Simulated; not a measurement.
```
CELL_PARAMETERS angstrom
2.77018 0.00000 0.00000
-1.38509 2.39905 0.00000
0.00000 0.00000 2.77938
ATOMIC_POSITIONS crystal
Ti 0.00000 0.00000 0.00000
O 0.66667 0.33333 0.50000
```

Space group P-6m2; a generated structure, not necessarily the stable one; built by placing these elements on a known structure type; computed pressure about 5 GPa in this cell.

Computed with Kohn-Sham DFT of a periodic cell, PBEsol, built-in PAW.

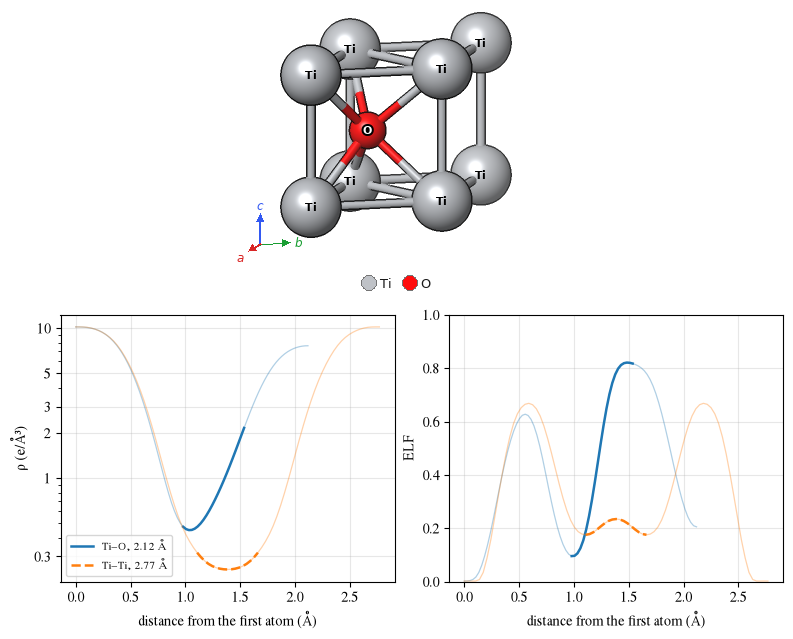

TiO. Valence pseudo-density and electron localisation function along straight lines between neighbouring atoms. Thin, pale parts lie inside the atomic spheres. The structure is drawn too.

The density is the valence pseudo-density of a PAW calculation; it isn't the true density close to the nuclei.

Q: Compare the contacts.

A: Ti–O (2.12 Å): ρ is about 0.45 e/Å³ halfway; the ELF peaks at about 0.80 in the valence shell of O, 0.6 Å from its nucleus, and is about 0.10 at the midpoint: no shared electron pair shows on this line.
Ti–Ti (2.77 Å): the density is about 0.25 e/Å³ at the midpoint; the ELF is about 0.25 at the midpoint: no shared electron pair shows on this line.

Timing: the PBEsol cell relaxation behind this (2 atoms in its input) took 12 s on 2 threads of Arm Neoverse V1, with a peak memory of 0.32 GiB. The command was `dft run input.yaml --threads 2 --pin off --max-ram 5632MiB --backend cpu --events-out ev --progress --plain --runs-dir out`. The host was shared, and the program was a development build.
